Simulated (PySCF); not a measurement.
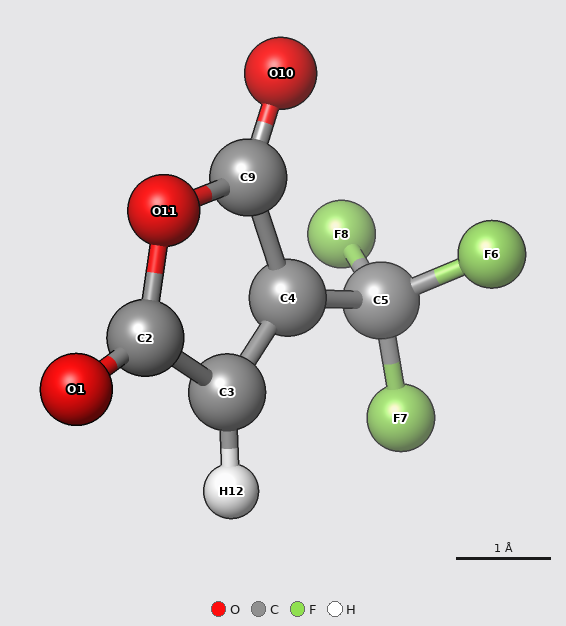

Fig. 1: The input geometry (ball-and-stick view, seen at a tilt; atoms are numbered from 1 in the order of the input). Bond lengths as drawn: C–C 1.33 to 1.51 Å, C–F 1.33 to 1.34 Å, C–H 1.07 Å and C–O 1.18 to 1.37 Å.

**Run report: C$_{5}$HF$_{3}$O$_{3}$, NMR shielding calculation**

C$_{5}$HF$_{3}$O$_{3}$, computed with GIAO CAM-B3LYP/pcSseg-1 NMR shielding, non-relativistic, IEF-PCM chloroform (PySCF 2.14.0).

The geometry comes from this level: GFN2-xTB. It belongs to a series of runs on one base structure; here: solvent chloroform; CAM-B3LYP/pcSseg-1. Figures and captions count atoms from 1; the log counts them from 0 in places.

Input
```
{"job": {"kind": "nmr", "xc": "CAM-B3LYP", "basis": "pcSseg-1", "solvent": "chloroform", "pop": true}, "charge": 0, "multiplicity": 1}
O      3.170753    -0.387606    -0.257049
C      2.045460    -0.054004    -0.095858
C      0.784362    -0.829099    -0.329983
C     -0.235634    -0.038317    -0.006041
C     -1.708764    -0.320502    -0.055147
F     -2.345574     0.517757    -0.876029
F     -1.951352    -1.561477    -0.494988
F     -2.274408    -0.213729     1.149263
C      0.316615     1.287873     0.451588
O     -0.259174     2.254034     0.819593
O      1.675277     1.183727     0.364574
H      0.783638    -1.839341    -0.695951
```

The first line tells a small driver script what to run in PySCF; the rest is the geometry in Å.

Launched with:
```bash
OMP_NUM_THREADS=1 python <driver script> task.json out
```

The program's output
```
coarse grid: 12568 points
cycle   1  E = -715.4823971719  dE =  2.786e+00  |g| = 1.564e+00  |ddm| = 3.564e+00
cycle   2  E = -714.9285784104  dE =  5.538e-01  |g| = 2.450e+00  |ddm| = 2.796e+00
cycle   3  E = -715.9228974014  dE = -9.943e-01  |g| = 2.484e-01  |ddm| = 1.902e+00
cycle   4  E = -715.9315703733  dE = -8.673e-03  |g| = 1.198e-01  |ddm| = 2.103e-01
cycle   5  E = -715.9338317927  dE = -2.261e-03  |g| = 2.280e-02  |ddm| = 8.192e-02
cycle   6  E = -715.9339323571  dE = -1.006e-04  |g| = 6.406e-03  |ddm| = 2.180e-02
cycle   7  E = -715.9339418880  dE = -9.531e-06  |g| = 2.481e-03  |ddm| = 6.822e-03
final grid: 129848 points
cycle   8  E = -716.0619384387  dE = -3.390e-05  |g| = 6.157e-03  |ddm| = 1.861e-02
cycle   9  E = -716.0619325741  dE =  5.865e-06  |g| = 8.651e-03  |ddm| = 9.752e-03
cycle  10  E = -716.0619449337  dE = -1.236e-05  |g| = 6.087e-04  |ddm| = 5.734e-03
cycle  11  E = -716.0619449763  dE = -4.255e-08  |g| = 3.749e-04  |ddm| = 5.573e-04
cycle  12  E = -716.0619449994  dE = -2.310e-08  |g| = 5.160e-05  |ddm| = 2.910e-04
cycle  13  E = -716.0619450000  dE = -5.718e-10  |g| = 1.693e-05  |ddm| = 4.996e-05
```

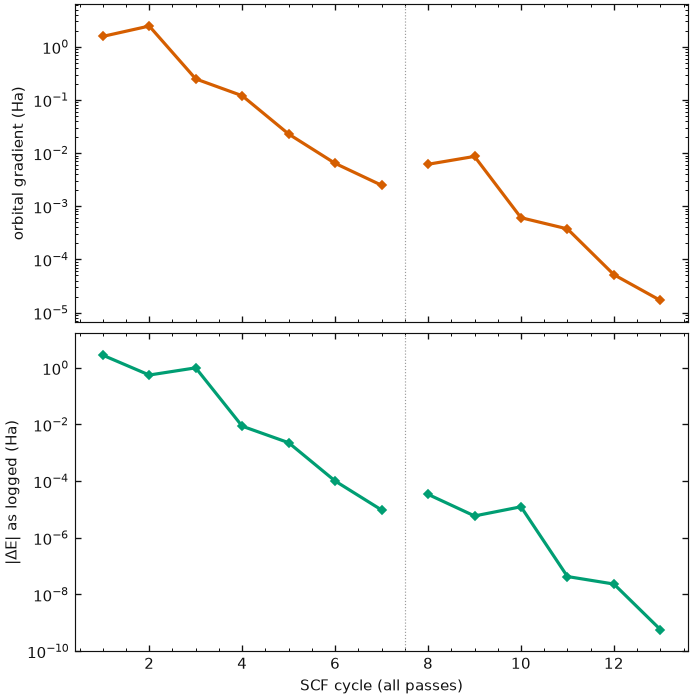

Fig. 2: Convergence of the self-consistent field: orbital gradient and size of the energy change against the SCF cycle. The dotted line marks the change from a coarse to the final integration grid. The first 7 cycles use a coarse grid, the final grid takes over at cycle 8, and the field converges after 13 cycles in all.

```
converged SCF energy = -716.0619450000

GIAO shielding tensors (ppm)
atom      isotropic    diamagn.    paramagn.     s11        s22        s33       span
  0 O     -154.150     396.861    -551.011   -531.930   -247.551    317.031    848.960
  1 C       13.017     249.742    -236.725    -94.169     56.689     76.531    170.700
  2 C       35.114     250.429    -215.315    -93.125     58.961    139.505    232.630
  3 C       35.285     270.828    -235.543    -85.881     71.716    120.021    205.901
  4 C       54.517     236.282    -181.765     42.790     57.143     63.617     20.827
  5 F      249.759     472.621    -222.861    171.735    247.562    329.982    158.246
  6 F      256.858     473.798    -216.939    177.832    238.284    354.459    176.627
  7 F      249.878     472.612    -222.734    171.860    247.717    330.057    158.197
  8 C       14.924     247.360    -232.436    -87.778     55.602     76.947    164.725
  9 O     -133.294     399.721    -533.015   -492.709   -230.706    323.534    816.244
 10 O       34.742     403.977    -369.235    -75.927      7.474    172.680    248.607
 11 H       24.196      31.010      -6.814     21.127     22.446     29.014      7.888
```

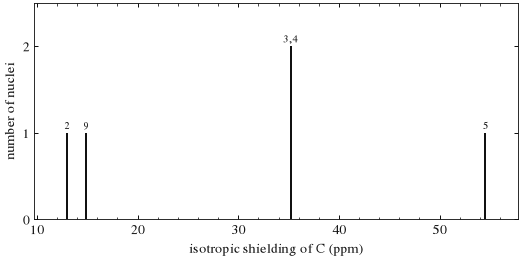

Fig. 3: Isotropic shieldings of the carbon nuclei in this fixed geometry, labelled by atom number; shielding grows to the right, so chemical shift grows to the left. The least shielded is C2 (13.0 ppm), the most shielded C5 (54.5 ppm).

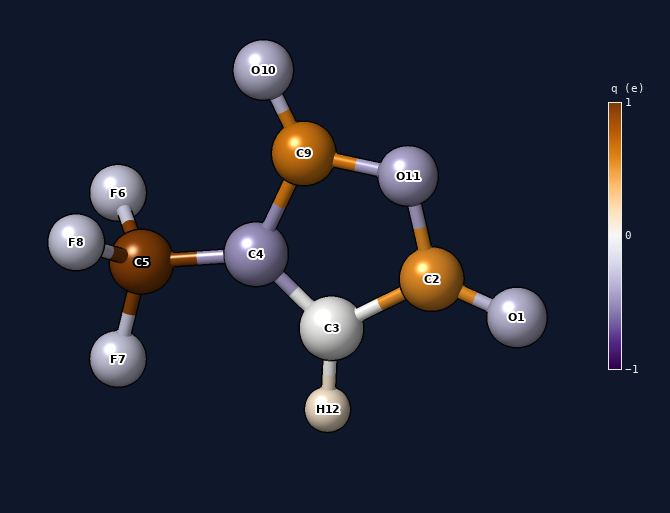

Fig. 4: Mulliken charges, as the colour of each atom (ball-and-stick view, seen at an oblique angle; atoms are numbered from 1 in the order of the input). By element: O −0.40 to −0.31, C −0.46 to +0.95, F −0.25 and H +0.12 e.

Summary

```json
{"quantity": "outcome", "value": "converged"}
{"quantity": "total energy", "value": "−716.061945 hartree"}
{"quantity": "HOMO", "value": "−10.64 eV"}
{"quantity": "LUMO", "value": "−2.40 eV"}
{"quantity": "dipole moment", "value": "3.38 D"}
{"quantity": "isotropic shielding, O", "value": "−154.2 to 34.7 ppm"}
{"quantity": "isotropic shielding, C", "value": "13.0 to 54.5 ppm"}
{"quantity": "isotropic shielding, F", "value": "249.8 to 256.9 ppm"}
{"quantity": "isotropic shielding, H", "value": "24.2 ppm"}
{"quantity": "hardware", "value": "1 CPU thread, shared host"}
{"quantity": "wall time", "value": "35 s"}
{"quantity": "peak memory", "value": "1 GiB"}
```

Notes

Settings chosen away from the usual ones: solvent chloroform; CAM-B3LYP/pcSseg-1.

Hardware: one thread of Arm Neoverse V2. The machine was shared with other jobs.
